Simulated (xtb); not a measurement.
## Geometry relaxation of CH$_{9}$BOSi (part 1 of 3)

- system: CH$_{9}$BOSi
- method: GFN2-xTB (xtb 6.7.1)

The geometry comes from this level: GFN2-xTB.

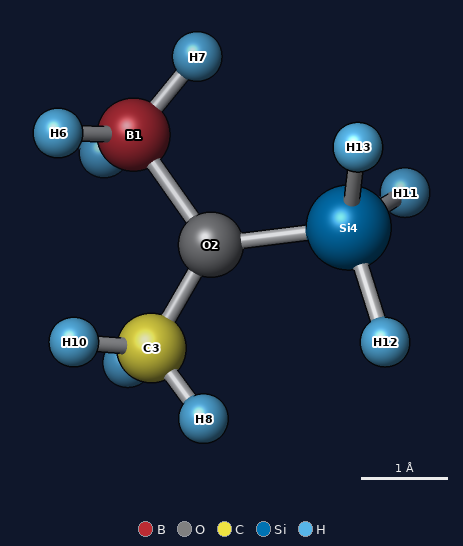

Fig. 1: The structure as given in the input (ball-and-stick view, seen at a tilt; atoms are numbered from 1 in the order of the input).

### The input (input.xyz)
```
13
CH9BOSi
B     -0.87281     0.48615     1.20987
O      0.10688    -0.00275    -0.00579
C      0.90806    -1.10064     0.35043
Si    -0.07734     0.65575    -1.51364
H     -1.52533    -0.46874     1.48482
H     -0.13608     0.83671     2.07354
H     -1.50589     1.36933     0.72901
H      1.59766    -1.35236    -0.45591
H      0.27357    -1.96167     0.57176
H      1.46978    -0.84457     1.25029
H     -1.38357     0.28281    -2.04817
H      0.99841     0.01387    -2.27820
H      0.14667     2.08610    -1.36802
```

### File detailed.inp
```
$chrg 0
$spin 0
$end
```

Machine: 1 thread of Intel Xeon (Granite Rapids), 16 GiB of memory available, shared host.

Launch command:
```bash
xtb input.xyz --gfn2 --ohess tight --input detailed.inp > xtb.out
```

### What the program printed
```
* xtb version 6.7.1
   ID    Z sym.   atoms
    1    5 B      1
    2    8 O      2
    3    6 C      3
    4   14 Si     4
    5    1 H      5-13

           -------------------------------------------------
          |                Calculation Setup                |
           -------------------------------------------------

          program call               : xtb input.xyz --gfn2 --ohess tight --input detailed.inp
          coordinate file            : input.xyz
          omp threads                :                     1

           -------------------------------------------------
          |                 G F N 2 - x T B                 |
           -------------------------------------------------

      * Hamiltonian:
        H0-scaling (s, p, d)           1.850000    2.230000    2.230000
        zeta-weighting                 0.500000
      * Dispersion:
        s8                             2.700000
        a1                             0.520000
        a2                             5.000000
        s9                             5.000000
      * Repulsion:
        kExp                           1.500000    1.000000
        rExp                           1.000000
      * Coulomb:
        alpha                          2.000000
        third order                    shell-resolved
        anisotropic                    true
        a3                             3.000000
        a5                             4.000000
        cn-shift                       1.200000
        cn-exp                         4.000000
        max-rad                        5.000000

          ...................................................
          :                      SETUP                      :
          :.................................................:
          :  # basis functions                  31          :
          :  # atomic orbitals                  30          :
          :  # shells                           18          :
          :  # electrons                        26          :
          :  max. iterations                   250          :
          :  Hamiltonian                  GFN2-xTB          :
          :  restarted?                      false          :
          :  GBSA solvation                  false          :
          :  PC potential                    false          :
          :  electronic temp.          300.0000000     K    :
          :  accuracy                    1.0000000          :
          :  -> integral cutoff          0.2500000E+02      :
          :  -> integral neglect         0.1000000E-07      :
          :  -> SCF convergence          0.1000000E-05 Eh   :
          :  -> wf. convergence          0.1000000E-03 e    :
          :  Broyden damping             0.4000000          :
          :  net charge                          0          :
          :  unpaired electrons                  0          :
          ...................................................

 iter      E             dE          RMSdq      gap      omega  full diag
   1    -13.7082818 -0.137083E+02  0.882E+00    6.26       0.0  T
   2    -13.9182298 -0.209948E+00  0.590E+00    4.98       1.0  T
   3    -13.9283515 -0.101217E-01  0.288E+00    4.21       1.0  T
   4    -13.9280194  0.332050E-03  0.109E+00    4.21       1.0  T
   5    -13.9293313 -0.131191E-02  0.373E-01    4.02       1.0  T
   6    -13.9303905 -0.105917E-02  0.185E-01    4.19       1.0  T
   7    -13.9303955 -0.499068E-05  0.811E-02    4.21       1.0  T
   8    -13.9304076 -0.121104E-04  0.297E-02    4.20       1.0  T
   9    -13.9304093 -0.171464E-05  0.747E-03    4.19       3.7  T
  10    -13.9304093 -0.309789E-07  0.166E-03    4.19      16.7  T
  11    -13.9304093 -0.803501E-08  0.130E-03    4.19      21.4  T
  12    -13.9304094 -0.857125E-08  0.188E-04    4.19     147.8  T
  13    -13.9304094  0.179115E-09  0.169E-04    4.19     164.3  T

   *** convergence criteria satisfied after 13 iterations ***

         #    Occupation            Energy/Eh            Energy/eV
      -------------------------------------------------------------
         1        2.0000           -0.7930393             -21.5797
       ...           ...                  ...                  ...
         7        2.0000           -0.4889525             -13.3051
         8        2.0000           -0.4739143             -12.8959
         9        2.0000           -0.4532103             -12.3325
        10        2.0000           -0.4408933             -11.9973
        11        2.0000           -0.4362935             -11.8721
        12        2.0000           -0.3757300             -10.2241
        13        2.0000           -0.3730764             -10.1519 (HOMO)
        14                         -0.2191640              -5.9638 (LUMO)
        15                         -0.1987739              -5.4089
        16                         -0.1925512              -5.2396
        17                         -0.0783651              -2.1324
        18                         -0.0522219              -1.4210
       ...                                ...                  ...
        30                          0.7424210              20.2023
      -------------------------------------------------------------
                  HL-Gap            0.1539124 Eh            4.1882 eV
             Fermi-level           -0.2961202 Eh           -8.0578 eV

 SCC (total)                   0 d,  0 h,  0 min,  0.006 sec
 SCC setup                      ...        0 min,  0.000 sec (  1.372%)
 Dispersion                     ...        0 min,  0.000 sec (  0.910%)
 classical contributions        ...        0 min,  0.000 sec (  0.348%)
 integral evaluation            ...        0 min,  0.001 sec ( 14.201%)
 iterations                     ...        0 min,  0.003 sec ( 51.762%)
 molecular gradient             ...        0 min,  0.002 sec ( 29.942%)
 printout                       ...        0 min,  0.000 sec (  1.238%)

         :::::::::::::::::::::::::::::::::::::::::::::::::::::
         ::                     SUMMARY                     ::
         :::::::::::::::::::::::::::::::::::::::::::::::::::::
         :: total energy             -13.802489698985 Eh    ::
         :: gradient norm              0.000350984097 Eh/a0 ::
         :: HOMO-LUMO gap              4.188170083796 eV    ::
         ::.................................................::
         :: SCC energy               -13.930398426250 Eh    ::
         :: -> isotropic ES            0.061752039383 Eh    ::
         :: -> anisotropic ES          0.006053677639 Eh    ::
         :: -> anisotropic XC         -0.001045758455 Eh    ::
         :: -> dispersion             -0.007962673132 Eh    ::
         :: repulsion energy           0.127908727265 Eh    ::
         :: add. restraining           0.000000000000 Eh    ::
         :: total charge              -0.000000000000 e     ::
         :::::::::::::::::::::::::::::::::::::::::::::::::::::

      -----------------------------------------------------------
     |                   =====================                   |
     |                        A N C O P T                        |
     |                   =====================                   |
     |               Approximate Normal Coordinate               |
     |                Rational Function Optimizer                |
      -----------------------------------------------------------
      -----------------------------------------------------------
     |                   =====================                   |
     |                        A N C O P T                        |
     |                   =====================                   |
     |               Approximate Normal Coordinate               |
     |                Rational Function Optimizer                |
      -----------------------------------------------------------

          ...................................................
          :                      SETUP                      :
          :.................................................:
          :   optimization level             tight          :
          :   max. optcycles                   200          :
          :   ANC micro-cycles                  20          :
          :   degrees of freedom                33          :
          :.................................................:
          :   RF solver                   davidson          :
          :   write xtbopt.log                true          :
          :   linear?                        false          :
          :   energy convergence         0.1000000E-05 Eh   :
          :   grad. convergence          0.8000000E-03 Eh/α :
          :   maxmium RF displ.          1.0000000          :
          :   Hlow (freq-cutoff)         0.1000000E-01      :
          :   Hmax (freq-cutoff)         5.0000000          :
          :   S6 in model hess.         20.0000000          :
          ...................................................

generating ANC from exact Hessian ...
Using Lindh-Hessian (1995)
 Shifting diagonal of input Hessian by    7.6773690738868011E-003
 Lowest  eigenvalues of input Hessian
    0.000000    0.000000    0.000000    0.000000    0.000000    0.000000
    0.010000    0.010528    0.015301    0.015664    0.020101    0.021833
    0.029460    0.029962    0.030893    0.035290    0.037125    0.049809
 Highest eigenvalues
    0.811969    0.826774    1.132963    1.140137    1.316574    1.772637

........................................................................
.............................. CYCLE    1 ..............................
........................................................................

 iter      E             dE          RMSdq      gap      omega  full diag
   1    -13.9304094 -0.139304E+02  0.215E-05    4.19       0.0  T
   2    -13.9304094 -0.169642E-11  0.893E-06    4.19    3107.6  T
   3    -13.9304094 -0.184741E-12  0.675E-06    4.19    4108.1  T
     SCC iter.                  ...        0 min,  0.001 sec
     gradient                   ...        0 min,  0.001 sec
 * total energy  :   -13.8024897 Eh     change       -0.2341682E-09 Eh
   gradient norm :     0.0003510 Eh/α   predicted     0.0000000E+00 (-100.00%)
   displ. norm   :     0.0131619 α      lambda       -0.1167339E-05
   maximum displ.:     0.0091073 α      in ANC's #1, #2, #3, ...

   *** GEOMETRY OPTIMIZATION CONVERGED AFTER 1 ITERATIONS ***

------------------------------------------------------------------------
 total energy gain   :        -0.0000000 Eh       -0.0000 kcal/mol
 total RMSD          :         0.0000000 a0        0.0000 Å
 total power (kW/mol):        -0.0000006 (step)   -0.0001 (real)
------------------------------------------------------------------------

 ANCopt (total)                0 d,  0 h,  0 min,  0.004 sec
 optimizer setup                ...        0 min,  0.000 sec (  2.109%)
 model hessian                  ...        0 min,  0.001 sec ( 27.574%)
 ANC generation                 ...        0 min,  0.000 sec (  3.700%)
 coordinate transformation      ...        0 min,  0.000 sec (  0.222%)
 single point calculation       ...        0 min,  0.003 sec ( 61.347%)
 optimization log               ...        0 min,  0.000 sec (  1.551%)
 hessian update                 ...        0 min,  0.000 sec (  0.010%)
 rational function              ...        0 min,  0.000 sec (  2.347%)

================
 final structure:
================
13
 xtb: 6.7.1
B           -0.87281000000000        0.48615000000000        1.20987000000000
O            0.10688000000000       -0.00275000000000       -0.00579000000000
C            0.90806000000000       -1.10064000000000        0.35043000000000
Si          -0.07734000000000        0.65575000000000       -1.51364000000000
H           -1.52533000000000       -0.46874000000000        1.48482000000000
H           -0.13608000000000        0.83671000000000        2.07354000000000
H           -1.50589000000000        1.36933000000000        0.72901000000000
H            1.59766000000000       -1.35236000000000       -0.45591000000000
H            0.27357000000000       -1.96167000000000        0.57176000000000
H            1.46978000000000       -0.84457000000000        1.25029000000000
H           -1.38357000000000        0.28281000000000       -2.04817000000000
H            0.99841000000000        0.01387000000000       -2.27820000000000
H            0.14667000000000        2.08610000000000       -1.36802000000000

 Bond Distances (Angstroems)
 ---------------------------
B1-O2=1.6360         B1-H5=1.1888         B1-H6=1.1881         B1-H7=1.1883         O2-B1=1.6360         O2-C3=1.4050
O2-Si4=1.6556        C3-O2=1.4050         C3-H8=1.0905         C3-H9=1.0922         C3-H10=1.0913        Si4-O2=1.6556
Si4-H11=1.4598       Si4-H12=1.4676       Si4-H13=1.4551       H5-B1=1.1888         H6-B1=1.1881         H7-B1=1.1883
H8-C3=1.0905         H9-C3=1.0922         H10-C3=1.0913        H11-Si4=1.4598       H12-Si4=1.4676       H13-Si4=1.4551
 B  H  Rav=1.1884 sigma=0.0003  Rmin=1.1881  Rmax=1.1888     3
 C  H  Rav=1.0913 sigma=0.0007  Rmin=1.0905  Rmax=1.0922     3
 O  B  Rav=1.6360 sigma=0.0000  Rmin=1.6360  Rmax=1.6360     1
 O  C  Rav=1.4050 sigma=0.0000  Rmin=1.4050  Rmax=1.4050     1
 Si H  Rav=1.4608 sigma=0.0052  Rmin=1.4551  Rmax=1.4676     3
 Si O  Rav=1.6556 sigma=0.0000  Rmin=1.6556  Rmax=1.6556     1

 selected bond angles (degree)
 --------------------
H5-B1-O2=105.10                H6-B1-O2=104.89                H6-B1-H5=114.16                H7-B1-O2=103.91
H7-B1-H5=113.46                H7-B1-H6=113.91                C3-O2-B1=112.74                Si4-O2-B1=119.42
Si4-O2-C3=127.24               H8-C3-O2=110.70                H9-C3-O2=109.64                H9-C3-H8=109.59
H10-C3-O2=108.62               H10-C3-H8=109.78               H10-C3-H9=108.48               H11-Si4-O2=109.36
H12-Si4-O2=102.65              H12-Si4-H11=110.70             H13-Si4-O2=106.42              H13-Si4-H11=115.18
H13-Si4-H12=111.67

 selected dihedral angles (degree)
 ---------------------------------
C3-O2-B1-H5=302.16            C3-O2-B1-H6= 62.85            C3-O2-B1-H7=182.71            Si4-O2-B1-H5=113.93
Si4-O2-B1-H6=234.62           Si4-O2-B1-H7=354.47           H8-C3-O2-B1=184.14            H8-C3-O2-Si4= 13.16
H9-C3-O2-B1= 63.11            H9-C3-O2-Si4=252.13           H10-C3-O2-B1=304.74           H10-C3-O2-Si4=133.75
H11-Si4-O2-B1=295.22          H11-Si4-O2-C3=105.67          H12-Si4-O2-B1=177.66          H12-Si4-O2-C3=348.11
H13-Si4-O2-B1= 60.23          H13-Si4-O2-C3=230.68
           -------------------------------------------------
          |                Final Singlepoint                |
           -------------------------------------------------

          ...................................................
          :                      SETUP                      :
          :.................................................:
          :  # basis functions                  31          :
          :  # atomic orbitals                  30          :
          :  # shells                           18          :
          :  # electrons                        26          :
          :  max. iterations                   250          :
          :  Hamiltonian                  GFN2-xTB          :
          :  restarted?                      false          :
          :  GBSA solvation                  false          :
          :  PC potential                    false          :
          :  electronic temp.          300.0000000     K    :
          :  accuracy                    1.0000000          :
          :  -> integral cutoff          0.2500000E+02      :
          :  -> integral neglect         0.1000000E-07      :
          :  -> SCF convergence          0.1000000E-05 Eh   :
          :  -> wf. convergence          0.1000000E-03 e    :
          :  Broyden damping             0.4000000          :
          :  net charge                          0          :
          :  unpaired electrons                  0          :
          ...................................................

 iter      E             dE          RMSdq      gap      omega  full diag
   1    -13.9304094 -0.139304E+02  0.178E-06    4.19       0.0  T
   2    -13.9304094 -0.532907E-14  0.107E-06    4.19   25971.5  T
   3    -13.9304094  0.532907E-14  0.530E-07    4.19   52373.3  T

   *** convergence criteria satisfied after 3 iterations ***
```

The xtb run behind this (13 atoms in its input) took 0.27 s of wall time on one thread of Intel Xeon 6975P-C (Granite Rapids). The machine was shared, so the time is rough.
